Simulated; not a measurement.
## Run report: SiH₄Cl, geometry relaxation

System: SiH₄Cl, multiplicity 2.
Method: UKS PBE0-D4/6-31G*.

The input holds or restrains some coordinates. It belongs to a series of runs on one base structure; here: pulled along the bonds that form and break, towards end B. Figures and captions count atoms from 1; the log counts them from 0 in places.

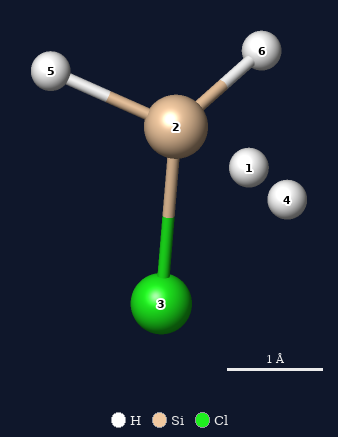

Fig. 1: The input geometry (ball-and-stick view, seen at an oblique angle; atoms are numbered from 1 in the order of the input). Bond lengths as drawn: Cl–Si 2.02 Å and H–Si 1.45 Å.

Input file
```yaml
crystal:
  periodic: [false, false, false]
  atoms:
    - { symbol: H, position_ang: [-0.8626, 0.5688, 0.8362] }
    - { symbol: Si, position_ang: [0.4688, -0.2947, -0.1646] }
    - { symbol: Cl, position_ang: [-0.235, 0.0801, -2.0233] }
    - { symbol: H, position_ang: [-1.6114, 1.038, 1.2531] }
    - { symbol: H, position_ang: [1.7655, 0.3319, 0.0117] }
    - { symbol: H, position_ang: [0.4747, -1.7241, 0.0869] }
magnetization:
  spin_polarized: true
  initial_magnetization: 1
basis:
  gaussian: { orbitals: "6-31G*" }
hamiltonian:
  xc: pbe0
  dispersion: d4
relax:
  f_tol: 0.15
  max_steps: 25
  restrain:
    - { distance: [0, 3], at: 0.62, k: 30.0 }
    - { distance: [1, 0], at: 2.72, k: 30.0 }
```

Launched with:
```bash
dft run input.yaml --threads 1 --pin off --max-ram 2048MiB --backend cpu --events-out ev --progress --plain --runs-dir out
```

The program's output
```
The last accepted step is kept in [file] (removed where the run ends without a failure and the disk answers)
Engine: dft, x86_64-unknown-linux-gnu
Functional definition: PBE0
  parameter a = 0.25
  parameter kappa = 0.804
  parameter beta = 0.06672455060314922
  exchange = (1 - a)*pbe_x(kappa = kappa, mu = beta*pi^2/3) + a*exact_x
  correlation = pbe_c(beta = beta)
499 factors; integrals over basis functions are off by at most 7.3e-4 eV
mean field evaluation 1: about -20454.8383 eV, gradient 6.0e0 eV
mean field evaluation 2: about -20455.0084 eV, gradient 4.3e0 eV
mean field evaluation 4: about -20455.1110 eV, gradient 3.4e-1 eV
mean field evaluation 8: about -20455.1232 eV, gradient 7.6e-3 eV
mean field -20455.12319028 eV, -751.7119122625 hartree, gradient 3.5e-5 eV, S^2 0.760067; 0 other end points of the search recorded, 0 dependent functions left out
the calculation of the forces begins
reference -20455.12321453 eV, -751.7119131535 hartree; 18, 17 occupied and 28, 29 virtual orbitals, 499 factors
relax step   1: F+E_penalty+E_count = -20455.22084596 eV  Δ(F+E_penalty+E_count) = +0.000e0 eV  max|allowed force component| = 1.217e0 eV/Å  E_restraint = 12.59421133 eV  max|allowed force component, restraints' pulls added| = 2.738e1 eV/Å  Δτ_max = 0.0000 Å  (25 SCF iters, accepted)
  distance H 0 - H 3 = 0.9771 Å
  distance Si 1 - H 0 = 1.8761 Å
these checks for a lower state are left out or cut short: starts, cluster_reference, orbital_swaps, neighbouring_geometries, increment
499 factors; integrals over basis functions are off by at most 7.0e-4 eV
mean field evaluation 16: about -20454.7202 eV, gradient 7.0e0 eV
mean field -20455.34162701 eV, -751.7199396642 hartree, gradient 5.9e-5 eV, S^2 0.753448; 0 other end points of the search recorded, 0 dependent functions left out
the calculation of the forces begins
reference -20455.34165048 eV, -751.7199405265 hartree; 18, 17 occupied and 28, 29 virtual orbitals, 499 factors
relax step   2: F+E_penalty+E_count = -20455.42416506 eV  Δ(F+E_penalty+E_count) = -2.033e-1 eV  max|allowed force component| = 1.252e0 eV/Å  E_restraint = 4.22280999 eV  max|allowed force component, restraints' pulls added| = 1.369e1 eV/Å  Δτ_max = 0.1949 Å  (28 SCF iters, accepted)
  distance H 0 - H 3 = 0.7467 Å
  distance Si 1 - H 0 = 2.2048 Å
these checks for a lower state are left out or cut short: starts, cluster_reference, orbital_swaps, neighbouring_geometries, increment
499 factors; integrals over basis functions are off by at most 9.3e-4 eV
mean field -20455.07451605 eV, -751.7101235175 hartree, gradient 1.1e-5 eV, S^2 0.753883; 0 other end points of the search recorded, 0 dependent functions left out
the calculation of the forces begins
reference -20455.07454014 eV, -751.7101244026 hartree; 18, 17 occupied and 28, 29 virtual orbitals, 499 factors
relax step   3: F+E_penalty+E_count = -20455.15452090 eV  Δ(F+E_penalty+E_count) = +2.696e-1 eV  max|allowed force component| = 4.336e0 eV/Å  E_restraint = 0.30581614 eV  max|allowed force component, restraints' pulls added| = 3.808e0 eV/Å  Δτ_max = 0.1944 Å  (29 SCF iters, accepted)
  distance H 0 - H 3 = 0.6425 Å
  distance Si 1 - H 0 = 2.5790 Å
these checks for a lower state are left out or cut short: starts, cluster_reference, orbital_swaps, neighbouring_geometries, increment
499 factors; integrals over basis functions are off by at most 9.0e-4 eV
mean field evaluation 32: about -20455.5510 eV, gradient 1.1e-3 eV
mean field -20455.55103955 eV, -751.7276354330 hartree, gradient 2.0e-5 eV, S^2 0.752097; 0 other end points of the search recorded, 0 dependent functions left out
the calculation of the forces begins
reference -20455.55106356 eV, -751.7276363155 hartree; 18, 17 occupied and 28, 29 virtual orbitals, 499 factors
relax step   4: F+E_penalty+E_count = -20455.62858406 eV  Δ(F+E_penalty+E_count) = -4.741e-1 eV  max|allowed force component| = 1.972e0 eV/Å  E_restraint = 0.08895683 eV  max|allowed force component, restraints' pulls added| = 4.813e-1 eV/Å  Δτ_max = 0.1974 Å  (28 SCF iters, accepted)
  distance H 0 - H 3 = 0.6935 Å
  distance Si 1 - H 0 = 2.6971 Å
these checks for a lower state are left out or cut short: starts, cluster_reference, orbital_swaps, neighbouring_geometries, increment
499 factors; integrals over basis functions are off by at most 9.1e-4 eV
mean field -20455.58767245 eV, -751.7289816671 hartree, gradient 2.3e-5 eV, S^2 0.751670; 0 other end points of the search recorded, 0 dependent functions left out
the calculation of the forces begins
reference -20455.58769620 eV, -751.7289825401 hartree; 18, 17 occupied and 28, 29 virtual orbitals, 499 factors
relax step   5: F+E_penalty+E_count = -20455.66431805 eV  Δ(F+E_penalty+E_count) = -3.573e-2 eV  max|allowed force component| = 1.148e0 eV/Å  E_restraint = 0.15079099 eV  max|allowed force component, restraints' pulls added| = 1.650e0 eV/Å  Δτ_max = 0.1950 Å  (28 SCF iters, rejected (line search))
  distance H 0 - H 3 = 0.7201 Å
  distance Si 1 - H 0 = 2.7259 Å
these checks for a lower state are left out or cut short: starts, cluster_reference, orbital_swaps, neighbouring_geometries, increment
499 factors; integrals over basis functions are off by at most 9.0e-4 eV
mean field -20455.63272096 eV, -751.7306371694 hartree, gradient 1.5e-5 eV, S^2 0.751689; 0 other end points of the search recorded, 0 dependent functions left out
the calculation of the forces begins
reference -20455.63274497 eV, -751.7306380519 hartree; 18, 17 occupied and 28, 29 virtual orbitals, 499 factors
relax step   6: F+E_penalty+E_count = -20455.70971508 eV  Δ(F+E_penalty+E_count) = -8.113e-2 eV  max|allowed force component| = 1.924e0 eV/Å  E_restraint = 0.08198116 eV  max|allowed force component, restraints' pulls added| = 1.495e-1 eV/Å  Δτ_max = 0.0975 Å  (28 SCF iters, accepted)
  distance H 0 - H 3 = 0.6938 Å
  distance Si 1 - H 0 = 2.7156 Å
these checks for a lower state are left out or cut short: starts, cluster_reference, orbital_swaps, neighbouring_geometries, increment
499 factors; integrals over basis functions are off by at most 8.2e-4 eV
mean field -20455.67501278 eV, -751.7321913651 hartree, gradient 6.0e-5 eV, S^2 0.751664; 0 other end points of the search recorded, 0 dependent functions left out
the calculation of the forces begins
reference -20455.67503659 eV, -751.7321922400 hartree; 18, 17 occupied and 28, 29 virtual orbitals, 499 factors
relax step   7: F+E_penalty+E_count = -20455.75176260 eV  Δ(F+E_penalty+E_count) = -4.205e-2 eV  max|allowed force component| = 1.022e0 eV/Å  E_restraint = 0.13380689 eV  max|allowed force component, restraints' pulls added| = 1.235e0 eV/Å  Δτ_max = 0.0952 Å  (26 SCF iters, rejected (line search))
  distance H 0 - H 3 = 0.7144 Å
  distance Si 1 - H 0 = 2.7185 Å
these checks for a lower state are left out or cut short: starts, cluster_reference, orbital_swaps, neighbouring_geometries, increment
499 factors; integrals over basis functions are off by at most 8.7e-4 eV
mean field -20455.65065604 eV, -751.7312962713 hartree, gradient 1.1e-5 eV, S^2 0.751661; 0 other end points of the search recorded, 0 dependent functions left out
the calculation of the forces begins
reference -20455.65067988 eV, -751.7312971474 hartree; 18, 17 occupied and 28, 29 virtual orbitals, 499 factors
relax step   8: F+E_penalty+E_count = -20455.72744880 eV  Δ(F+E_penalty+E_count) = -1.773e-2 eV  max|allowed force component| = 1.634e0 eV/Å  E_restraint = 0.09472206 eV  max|allowed force component, restraints' pulls added| = 2.711e-1 eV/Å  Δτ_max = 0.0464 Å  (24 SCF iters, accepted)
  distance H 0 - H 3 = 0.6993 Å
  distance Si 1 - H 0 = 2.7246 Å
these checks for a lower state are left out or cut short: starts, cluster_reference, orbital_swaps, neighbouring_geometries, increment
499 factors; integrals over basis functions are off by at most 8.6e-4 eV
mean field evaluation 64: about -20455.6427 eV, gradient 7.1e-4 eV
mean field -20455.64267602 eV, -751.7310030113 hartree, gradient 7.9e-6 eV, S^2 0.751652; 0 other end points of the search recorded, 0 dependent functions left out
the calculation of the forces begins
reference -20455.64269980 eV, -751.7310038851 hartree; 18, 17 occupied and 28, 29 virtual orbitals, 499 factors
relax step   9: F+E_penalty+E_count = -20455.71954574 eV  Δ(F+E_penalty+E_count) = +7.903e-3 eV  max|allowed force component| = 1.757e0 eV/Å  E_restraint = 0.08574177 eV  max|allowed force component, restraints' pulls added| = 2.125e-2 eV/Å  Δτ_max = 0.0194 Å  (24 SCF iters, accepted)
  distance H 0 - H 3 = 0.6954 Å
  distance Si 1 - H 0 = 2.7256 Å
```

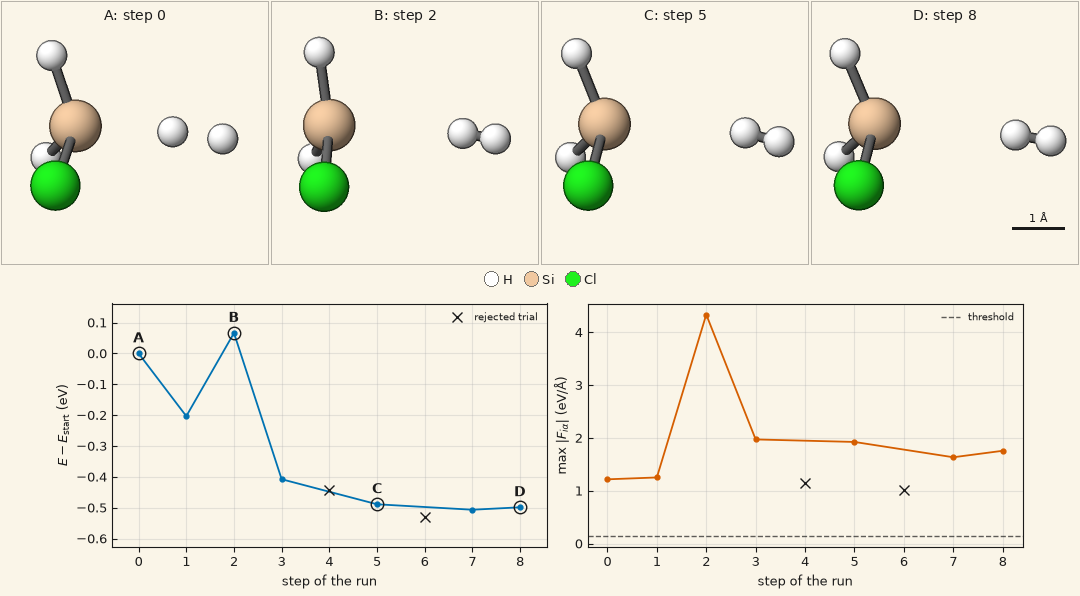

Fig. 2: Frames of the restrained relaxation (ball-and-stick view, seen at a tilt) above the curves, on which the letters mark them (the first geometry is step 0 here and step 1 in the log).

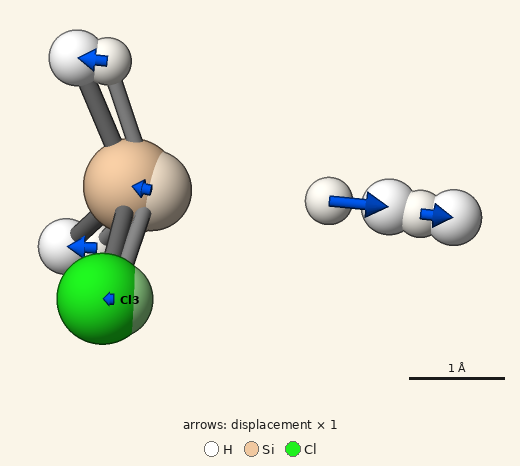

Fig. 3: Start (faint) and end (solid) with the displacements as blue arrows, at true length (ball-and-stick view, seen at a tilt). The two geometries are laid on each other by the best rigid fit. H1 moves most after the best rigid fit: 0.64 Å. By element the largest moves are H 0.64 Å, Si 0.22 Å, Cl 0.13 Å. Among the contacts that change: H1–H4 0.977 → 0.695 Å, Si2–Cl3 2.023 → 2.065 Å, Si2–H5 1.451 → 1.491 Å. New bonds form: H1–H4 (0.98 → 0.70 Å). Among the angles that change: H5–Si2–H6 113.6° → 110.8°. Over 8 geometry steps the energy falls by 0.499 eV. The largest force component goes from 1.2 to 1.8 eV/Å. The line search rejected the trial steps at points 4, 6 (counted from 0) and went back. (Atoms are counted from 1 in the order of the input.)

```
499 factors; integrals over basis functions are off by at most 8.6e-4 eV
mean field -20455.64267602 eV, -751.7310030113 hartree, gradient 7.9e-6 eV, S^2 0.751652; 1 other end points of the search recorded, 0 dependent functions left out
the calculation of the forces begins
reference -20455.64269980 eV, -751.7310038851 hartree; 18, 17 occupied and 28, 29 virtual orbitals, 499 factors
Total energy: -20455.71956952 eV, -751.7338287951 hartree
Atom 0 at    -1.331046     0.864932     1.150054 Å, force     1.640787    -1.045948    -0.779813 eV/Å
Atom 1 at     0.643318    -0.404943    -0.234939 Å, force     0.126993    -0.080768    -0.064136 eV/Å
Atom 2 at    -0.150042     0.024660    -2.092782 Å, force    -0.009123     0.005664    -0.003582 eV/Å
Atom 3 at    -1.873390     1.210999     1.414021 Å, force    -1.756888     1.120272     0.852814 eV/Å
Atom 4 at     2.007753     0.190949    -0.156395 Å, force    -0.002672    -0.002699    -0.002727 eV/Å
Atom 5 at     0.703406    -1.886597    -0.079959 Å, force     0.000903     0.003479    -0.002557 eV/Å
Dipole moment:     0.134517    -0.073368     0.300790 e Å
```

Trajectory as extended XYZ (Å, eV, eV/Å), 9 frames, from step=1 to step=9
```
6
Properties=species:S:1:pos:R:3:forces:R:3 step=1 energy=-20455.22085
H    -0.8626    0.5688    0.8362   -1.2093   0.7541   0.7982
Si    0.4688   -0.2947   -0.1646   -0.6176   0.4023   0.5655
Cl   -0.2350    0.0801   -2.0233   -0.1847   0.0854  -0.8161
H    -1.6114    1.0380    1.2531    1.2166  -0.7576  -0.6849
H     1.7655    0.3319    0.0117    0.6949   0.2256   0.0529
H     0.4747   -1.7241    0.0869    0.1001  -0.7098   0.0844
6
Properties=species:S:1:pos:R:3:forces:R:3 step=2 energy=-20455.42417
H    -1.0027    0.6590    0.9372    0.2320  -0.1444  -0.0598
Si    0.5617   -0.3552   -0.2396   -0.8375   0.5337   0.6378
Cl   -0.2366    0.0807   -2.0356   -0.2171   0.1015  -0.9405
H    -1.5831    1.0203    1.2375   -0.6250   0.3947   0.3294
H     1.7827    0.3366    0.0122    1.2398   0.3666  -0.0115
H     0.4780   -1.7413    0.0882    0.2077  -1.2520   0.0446
6
Properties=species:S:1:pos:R:3:forces:R:3 step=3 energy=-20455.15452
H    -1.1441    0.7497    1.0352    4.1166  -2.5540  -2.0202
Si    0.6889   -0.4379   -0.3363   -0.9528   0.5910   0.4089
Cl   -0.2384    0.0805   -2.0712    0.0088  -0.0212  -0.4544
H    -1.6469    1.0618    1.2854   -4.3357   2.6936   2.1584
H     1.8433    0.3442    0.0044    0.9539   0.2284  -0.0658
H     0.4972   -1.7984    0.0826    0.2092  -0.9379  -0.0268
6
Properties=species:S:1:pos:R:3:forces:R:3 step=4 energy=-20455.62858
H    -1.2346    0.8134    1.1645    1.8281  -1.1075  -0.5540
Si    0.6679   -0.4228   -0.2938   -0.5397   0.3528   0.4041
Cl   -0.1740    0.0390   -2.1143    0.1242  -0.0822  -0.1187
H    -1.8081    1.1608    1.3414   -1.9718   1.1983   0.6371
H     1.9516    0.2818   -0.0887    0.2781  -0.1855  -0.1845
H     0.5973   -1.8722   -0.0092    0.2810  -0.1759  -0.1840
6
Properties=species:S:1:pos:R:3:forces:R:3 step=5 energy=-20455.66432 accepted=F
H    -1.3185    0.8740    1.3114    0.8181  -0.4803  -0.0130
Si    0.5927   -0.3705   -0.1817    1.1477  -0.7416  -0.7471
Cl   -0.1002   -0.0070   -2.1045   -0.1966   0.1285   0.1311
H    -1.9393    1.2384    1.3308   -0.9386   0.5559   0.0763
H     2.0262    0.1548   -0.2164   -0.5684   0.0280   0.2850
H     0.7391   -1.8897   -0.1395   -0.2621   0.5094   0.2677
6
Properties=species:S:1:pos:R:3:forces:R:3 step=6 energy=-20455.70972
H    -1.2930    0.8457    1.1997    1.7963  -1.1194  -0.5137
Si    0.6394   -0.4031   -0.2429   -0.0636   0.0362  -0.0799
Cl   -0.1434    0.0197   -2.1096    0.0229  -0.0129   0.0336
H    -1.8643    1.2019    1.3673   -1.9240   1.2008   0.5883
H     1.9873    0.2144   -0.1454    0.0991  -0.0301  -0.0153
H     0.6739   -1.8785   -0.0691    0.0694  -0.0746  -0.0130
6
Properties=species:S:1:pos:R:3:forces:R:3 step=7 energy=-20455.75176 accepted=F
H    -1.3413    0.8717    1.1219    0.9117  -0.5814  -0.5457
Si    0.6405   -0.4033   -0.2336    0.1299  -0.0859  -0.1203
Cl   -0.1372    0.0163   -2.1011   -0.0207   0.0132   0.0048
H    -1.8746    1.2123    1.4535   -1.0219   0.6520   0.6191
H     2.0060    0.1868   -0.1582    0.0166   0.0256   0.0200
H     0.7067   -1.8838   -0.0825   -0.0155  -0.0236   0.0221
6
Properties=species:S:1:pos:R:3:forces:R:3 step=8 energy=-20455.72745
H    -1.3210    0.8615    1.1663    1.5182  -0.9548  -0.6461
Si    0.6405   -0.4036   -0.2393    0.0963  -0.0623  -0.0808
Cl   -0.1427    0.0196   -2.1043    0.0011  -0.0001   0.0165
H    -1.8762    1.2109    1.4087   -1.6342   1.0289   0.7183
H     2.0024    0.1958   -0.1538    0.0086  -0.0074  -0.0041
H     0.6969   -1.8841   -0.0777    0.0099  -0.0042  -0.0037
6
Properties=species:S:1:pos:R:3:forces:R:3 step=9 energy=-20455.71955
H    -1.3310    0.8649    1.1501    1.6408  -1.0459  -0.7798
Si    0.6433   -0.4049   -0.2349    0.1270  -0.0808  -0.0641
Cl   -0.1500    0.0247   -2.0928   -0.0091   0.0057  -0.0036
H    -1.8734    1.2110    1.4140   -1.7569   1.1203   0.8528
H     2.0078    0.1909   -0.1564   -0.0027  -0.0027  -0.0027
H     0.7034   -1.8866   -0.0800    0.0009   0.0035  -0.0026
```

Key numbers

```tsv
quantity	value
outcome	converged under the restraints of the input
total energy	−20455.7196 eV
mean-field energy	−20455.6427 eV
⟨S²⟩	0.752
largest force (length of the vector) at the end, held atoms and coordinates included	2.251 eV/Å
hardware	1 thread of Intel Xeon (Granite Rapids), 64 GiB of memory available, shared host
wall time	11 s
peak memory	0.14 GiB
```
